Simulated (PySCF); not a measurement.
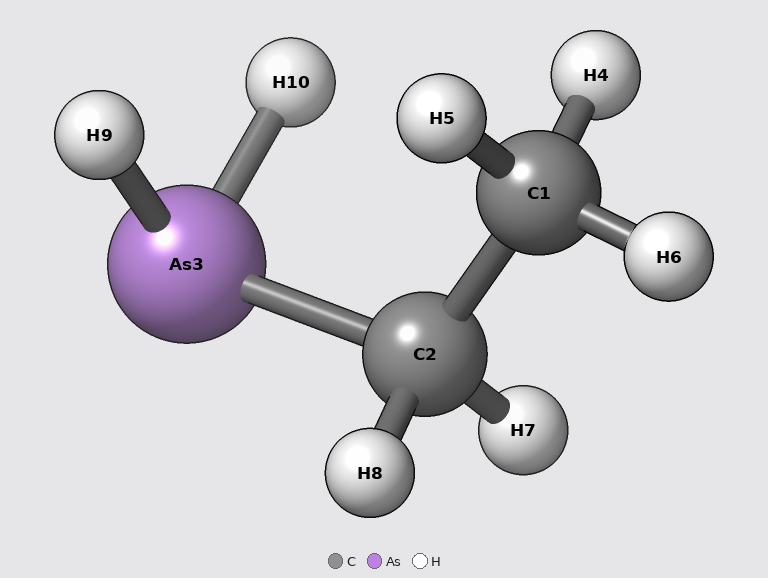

Computed geometry: PBE0-D3(BJ)/def2-SVP optimisation. No frequency run is at hand to confirm it as a minimum. Method: delta-SCF UKS SCAN, pcX-2 on the ionised atom, pcseg-1 elsewhere, spin-free X2C (PySCF 2.14.0).

Give the core-electron binding energies (to vacuum) of C1 1s, C2 1s.

```
atom  level  binding energy (eV)
  C1     1s                290.7
  C2     1s                290.6
```

The PySCF run behind this (10 atoms in its input) took 13 s of wall time on one thread (processor not recorded).
